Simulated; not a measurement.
Si2H8S: several calculations on one system

### Relaxation

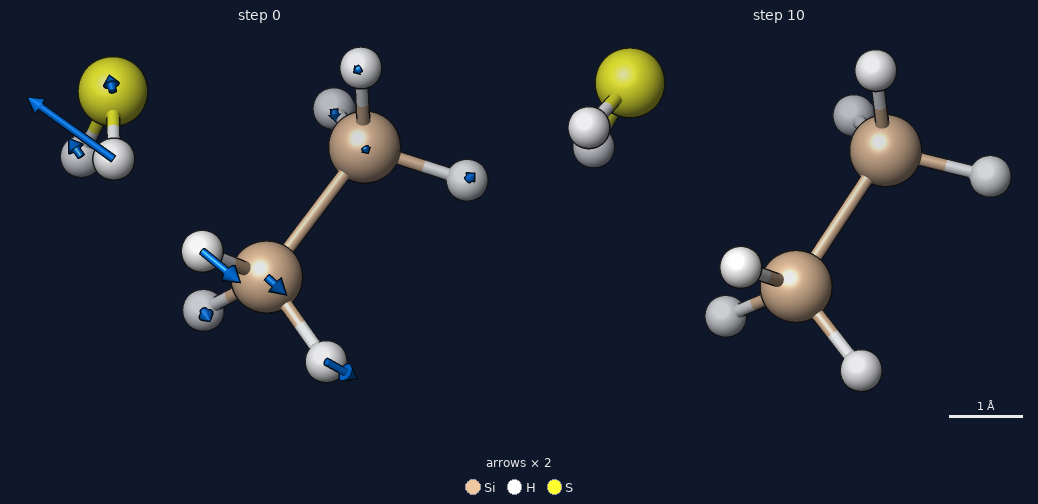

The structure of Si2H8S before (left) and after (right) a relaxation, at one scale. The blue arrows give the displacements, 2 times their true length.

Style: ball-and-stick. Shown at a tilt.

The run was meant to prepare an end point of a later path (reaction) calculation, from a guessed geometry; whether the relaxed structure still is that end point isn't judged here.

Computed with an electronic-structure code, RKS PBE0-D4/6-31G*. (no spin polarisation; force threshold 0.03 eV/Å; at most 50 steps)

Describe what moved and what it gained.

Answer. The atom that moves furthest after the best rigid fit is an H atom (0.75 Å). Largest moves by element: H 0.75 Å, Si 0.20 Å, S 0.14 Å. Among the contacts that change: H–S 1.377 → 1.345 Å, H–Si 1.474 → 1.491 Å, H–S 1.350 → 1.345 Å. The energy falls by 0.138 eV in 7 accepted moves (10 points after the start). Largest force component: 0.88 eV/Å at the start, 0.0094 eV/Å at the end. The line search rejected the trial steps at points 3, 7, 9 of the run, counted from 0. The forces were under the threshold at step 6 (counted from 0), but the run went on from there.

### Relaxation

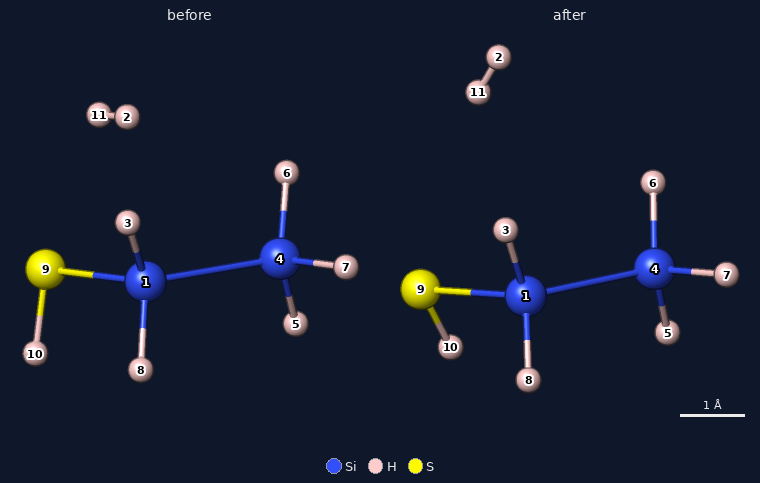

The structure of Si₂H₈S before (left) and after (right) a relaxation, at one scale.

A ball-and-stick model, seen at a tilt.

The run was meant to prepare an end point of a later path (reaction) calculation, from a guessed geometry; whether the relaxed structure still is that end point isn't judged here.

Level of theory: RKS PBE0-D4/6-31G*. Set-up: no spin polarisation; force threshold 0.03 eV/Å; at most 50 steps.

**What changed between the two?**

After 12 accepted moves (14 points after the start) the energy has fallen by 16.3 kJ/mol. The largest force component goes from 1.2 to 0.0093 eV/Å. The line search rejected the trial steps at points 8, 13 of the run, counted from 0. The forces were under the threshold at step 7 (counted from 0), but the run went on from there. The largest move after the best rigid fit is that of H2, 0.96 Å. Largest moves by element: H 0.96 Å, S 0.40 Å, Si 0.27 Å. Some distances before and after: H2–H11 0.708 → 0.744 Å, Si1–S9 2.162 → 2.157 Å, Si1–Si4 2.342 → 2.338 Å. Among the angles between lasting bonds that change: H3–Si1–S9 108.8° → 103.7°, H8–Si1–S9 106.8° → 111.0°. Among other motions, groups turn about Si1–S9 by about 45°.

Limits of the set-up: the start holds two separate molecules, 2.4 Å apart at their closest, whose relative position is a soft coordinate.

### Path

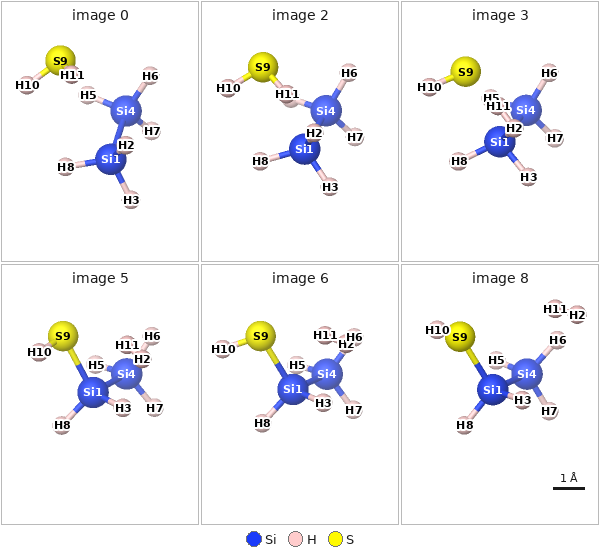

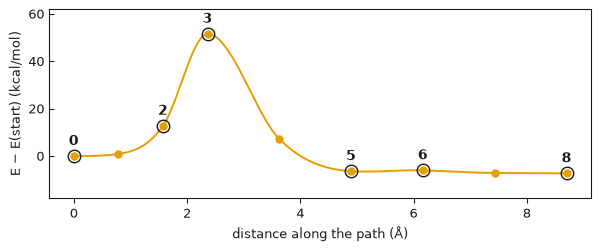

NEB run on Si₂H₈S, made up at the start of Si2H6 and H₂S. Images are numbered from 0 (start) to 8 (end). A ball-and-stick model, seen from a free direction.

These are results of an electronic-structure code, RKS PBE0-D4/6-31G*, not measurements. Settings: 7 movable images; climbing image; force threshold 0.03 eV/Å; iteration limit 41; starting path through a guess of the saddle point.

**What happens along the path, and what is the barrier?**

The path has more than one stage, and so few images may leave a stage unresolved. Breaking: S9–H11 (1.35 → 1.82 at the top → 3.24 Å), Si1–H2 (1.49 → 1.74 at the top → 3.88 Å). Forming: H2–H11 (2.96 → 0.91 at the top → 0.74 Å), Si1–S9 (3.68 → 2.57 at the top → 2.16 Å). The highest point, image 3, lies 51.6 kcal/mol above the start and 58.8 kcal/mol above the end; the end is at −7.3 kcal/mol relative to the start. The band converged in 19 iterations. The largest component of the band force went from 5.6 to 0.03 eV/Å. The climbing image converged on the top of the path. Its vibrational analysis gives one imaginary mode (1212i cm⁻¹), as a transition state must have.

Limits of the set-up: the start holds two separate molecules, 3.0 Å apart at their closest, whose relative position is a soft coordinate.

The run took 7.8 min on 1 thread of Arm Neoverse V2, with other jobs on the host, peak memory 0.15 GiB.
